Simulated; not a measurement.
# Run report: Og (charge +1.25), atomic calculation

System: Og with charge +1.25 in the configuration [Rn] 5f14 6d10 7s0.75 7p6 (7s: 0.5 up, 0.25 down).
Method: scalar-relativistic Kohn-Sham, r2SCAN, spin-polarised, spherical densities, finite nucleus (the in-house radial solver).

## Input file
```
Z 118
configuration [Rn] 5f14 6d10 7p6 7s0.5 7s0.25
relativity scalar-relativistic
functional r2scan,r2scan
spin polarised
nucleus finite rms 6.1352 fm
c 137.035999084
```

Energies in input and log are in hartree, lengths in bohr (the nuclear radius in fm).

Hardware: 1 thread of Arm Neoverse N1, 69 GiB of memory available, shared host.

The run was one of a batch that the task file lists, launched with:
```bash
python <driver script> task.json out
```

## The program's output
```
1s      1   1.0000       -8192.28610914
2s      1   1.0000       -1717.57880897
2p      1   3.0000       -1235.35442603
3s      1   1.0000        -468.05501994
3p      1   3.0000        -340.18192325
3d      1   5.0000        -271.12565748
4s      1   1.0000        -138.64908662
4p      1   3.0000         -97.33614582
4d      1   5.0000         -71.03665998
4f      1   7.0000         -47.78274586
5s      1   1.0000         -38.79804546
5p      1   3.0000         -24.95276435
5d      1   5.0000         -15.13958514
5f      1   7.0000          -6.29185477
6s      1   1.0000          -8.76501761
6p      1   3.0000          -4.71291740
6d      1   5.0000          -1.85950551
7p      1   3.0000          -0.66979135
7s      1   0.5000          -1.51282803
1s      2   1.0000       -8192.28558530
2s      2   1.0000       -1717.57860412
2p      2   3.0000       -1235.35424014
3s      2   1.0000        -468.05474205
3p      2   3.0000        -340.18165739
3d      2   5.0000        -271.12539825
4s      2   1.0000        -138.64859224
4p      2   3.0000         -97.33561920
4d      2   5.0000         -71.03610081
4f      2   7.0000         -47.78224344
5s      2   1.0000         -38.79747087
5p      2   3.0000         -24.95211720
5d      2   5.0000         -15.13862761
5f      2   7.0000          -6.29077431
6s      2   1.0000          -8.76407395
6p      2   3.0000          -4.71147872
6d      2   5.0000          -1.85361409
7p      2   3.0000          -0.66406242
7s      2   0.2500          -1.49888838
Etot -54162.82989379978
Ekin 75592.1835977667
Encl -147769.50195765402
Eh 18768.695791780137
Exc -754.2073256926021
err 3.50379849141041e-06
it 11
```

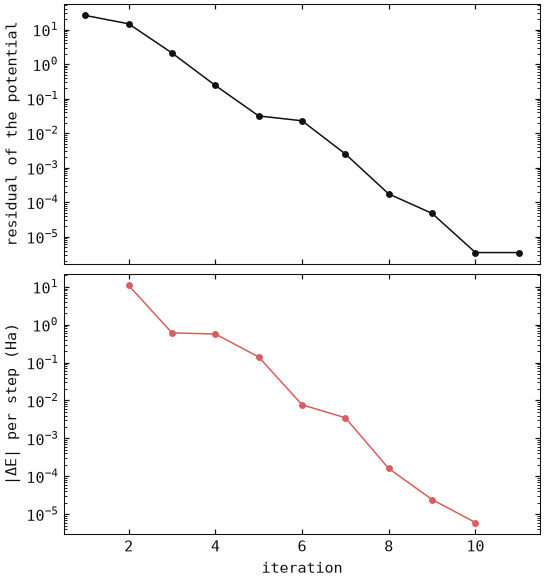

Fig. 1: Convergence: residual of the potential and change of the energy from step to step (the smallest changes aren't drawn) against the iteration. The residual falls almost steadily, with no more than small rises or pauses. It goes from 26 to 3.5×10⁻⁶ in 11 steps.

## Orbitals

| orbital | occupation | energy (eV) | ⟨r⟩ (bohr) | outer maximum (bohr) |
| --- | --- | --- | --- | --- |
| 1s up | 1 | −222923.5 | 0.008800 | 0.00449 |
| 1s down | 1 | −222923.4 | 0.008800 | 0.00449 |
| 2s up | 1 | −46737.7 | 0.03706 | 0.0307 |
| 2s down | 1 | −46737.7 | 0.03706 | 0.0307 |
| 2p up | 3 | −33615.7 | 0.03876 | 0.0296 |
| 2p down | 3 | −33615.7 | 0.03876 | 0.0296 |
| 3s up | 1 | −12736.4 | 0.09756 | 0.0899 |
| 3s down | 1 | −12736.4 | 0.09756 | 0.0899 |
| 3p up | 3 | −9256.8 | 0.1092 | 0.101 |
| 3p down | 3 | −9256.8 | 0.1092 | 0.101 |
| 3d up | 5 | −7377.7 | 0.1015 | 0.0840 |
| 3d down | 5 | −7377.7 | 0.1015 | 0.0840 |
| 4s up | 1 | −3772.8 | 0.2081 | 0.200 |
| 4s down | 1 | −3772.8 | 0.2081 | 0.200 |
| 4p up | 3 | −2648.7 | 0.2382 | 0.229 |
| 4p down | 3 | −2648.6 | 0.2382 | 0.229 |
| 4d up | 5 | −1933.0 | 0.2467 | 0.232 |
| 4d down | 5 | −1933.0 | 0.2467 | 0.232 |
| 4f up | 7 | −1300.2 | 0.2330 | 0.195 |
| 4f down | 7 | −1300.2 | 0.2330 | 0.195 |
| 5s up | 1 | −1055.7 | 0.4081 | 0.397 |
| 5s down | 1 | −1055.7 | 0.4081 | 0.397 |
| 5p up | 3 | −678.999 | 0.4784 | 0.462 |
| 5p down | 3 | −678.982 | 0.4784 | 0.462 |
| 5d up | 5 | −411.969 | 0.5352 | 0.506 |
| 5d down | 5 | −411.943 | 0.5351 | 0.506 |
| 6s up | 1 | −238.508 | 0.8050 | 0.769 |
| 6s down | 1 | −238.483 | 0.8050 | 0.769 |
| 5f up | 7 | −171.210 | 0.6110 | 0.545 |
| 5f down | 7 | −171.181 | 0.6110 | 0.545 |
| 6p up | 3 | −128.245 | 1.001 | 0.936 |
| 6p down | 3 | −128.206 | 1.000 | 0.935 |
| 6d up | 5 | −50.600 | 1.289 | 1.14 |
| 6d down | 5 | −50.439 | 1.287 | 1.14 |
| 7s up | 0.5 | −41.166 | 1.768 | 1.61 |
| 7s down | 0.25 | −40.787 | 1.770 | 1.61 |
| 7p up | 3 | −18.226 | 2.462 | 2.18 |
| 7p down | 3 | −18.070 | 2.476 | 2.18 |

## Slater integrals of the outer shells (hartree)

```
 integral   value
F0(7p,7p)  0.3658
F2(7p,7p)  0.2016
F0(7p,7s)  0.4149
G1(7p,7s)  0.2058
F0(7p,6d)  0.4412
F2(7p,6d)  0.1590
G1(7p,6d)  0.0608
G3(7p,6d)  0.0523
F0(7s,7s)  0.5087
F0(7s,6d)  0.5726
G2(7s,6d)  0.1847
F0(6d,6d)  0.6984
F2(6d,6d)  0.3778
F4(6d,6d)  0.2577
```

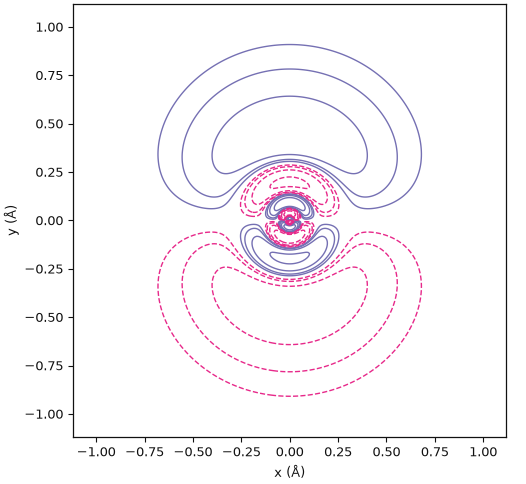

Fig. 2: One occupied orbital of down spin is shown. In the xy plane through the nucleus, contours of ψ are drawn, solid for positive and dashed for negative values, each about twice the one before. (1 bohr = 0.529 Å.) The radial function comes from the spherical calculation and is multiplied by a real spherical harmonic; the overall sign is chosen so that the largest lobe of P(r) is positive; at the scalar-relativistic level it is the large component. It is 6p(y) of down spin. It has the nodal plane xz and 4 radial nodes, at r = 0.0420, 0.119, 0.264 and 0.558 bohr; only the outer 3 can be made out at this scale. The outermost maximum of P² lies at 0.935 bohr, ⟨r⟩ = 1.00 bohr, 90 % of the charge lies within 1.41 bohr, and the eigenvalue is −128.2 eV, with 3 electrons in the shell for this spin.

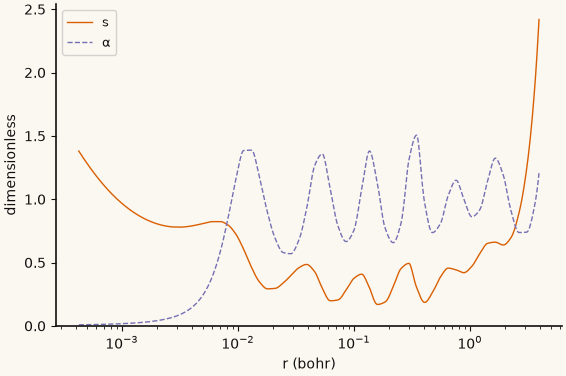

Fig. 3: The reduced density gradient s and the kinetic indicator α = (τ − τW)/τunif, the ingredients of GGAs and meta-GGAs. s starts near 1.38 at the inner end, has maxima between the shells at r = 0.0070 bohr (0.82), 0.039 bohr (0.49), 0.12 bohr (0.41), 0.30 bohr (0.49), 0.65 bohr (0.46) and 1.6 bohr (0.66), and grows in the tail, to 2.4 at 3.9 bohr. α peaks at r = 0.013 bohr (1.4), 0.054 bohr (1.4), 0.14 bohr (1.4), 0.34 bohr (1.5), 0.76 bohr (1.1) and 1.6 bohr (1.3), where shells overlap, and is small where one s orbital dominates. In the tail α rises again, to 1.2 at the end, as it does where the highest occupied level has l > 0.

## Results in brief

| quantity | value |
| --- | --- |
| outcome | converged |
| total energy | −54162.8299 hartree |
| kinetic energy | 75592.1836 hartree |
| electron–nucleus energy | −147769.5020 hartree |
| Hartree energy | 18768.6958 hartree |
| exchange–correlation energy | −754.207326 hartree |
| radius at density 0.001 e/bohr³ | 4.42 bohr |
| SCF iterations | 11 |

Cost: the run behind this took 0.43 s on one thread of Arm Neoverse N1. The machine was shared with other jobs.
